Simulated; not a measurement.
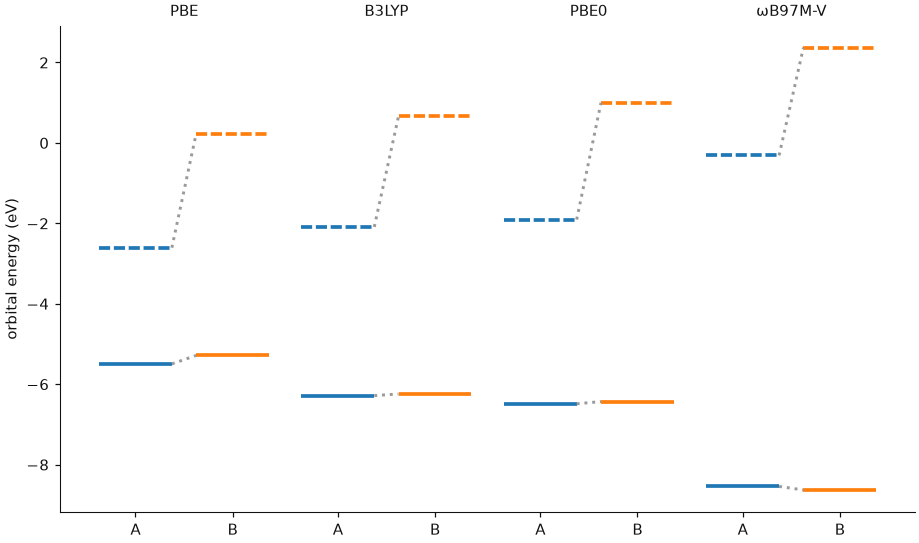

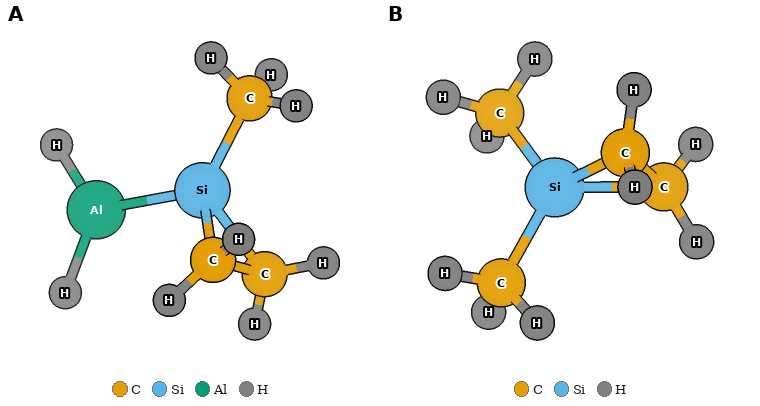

One change: A, C₃H₉AlSi (SMILES C[Si]1([AlH2])CC1), becomes B, C₄H₁₀Si (SMILES C[Si]1(C)CC1). AlH₂ on Si is replaced by CH₃. HOMO (solid) and LUMO (dashed) computed in def2-TZVPP at PBE0-D4/def2-TZVP geometries, both minima by their frequencies, gas phase. Empty levels above zero depend strongly on the basis.

### What does the change do to HOMO and LUMO?

PBE: the HOMO rises by 0.21 eV, the LUMO rises by 2.83 eV, and the separation goes from 2.89 to 5.51 eV. B3LYP: the HOMO rises by 0.04 eV, the LUMO rises by 2.76 eV, and the separation goes from 4.19 to 6.91 eV. PBE0: the HOMO rises by 0.05 eV, the LUMO rises by 2.90 eV, and the separation goes from 4.58 to 7.43 eV. ωB97M-V: the HOMO falls by 0.09 eV, the LUMO rises by 2.68 eV, and the separation goes from 8.23 to 11.00 eV.

### Do the functionals agree on the effect?

Not on every direction; the HOMO shift lies between −0.09 and 0.21 eV and the LUMO shift between 2.68 and 2.90 eV, while the separations themselves differ by up to 5.5 eV between functionals.
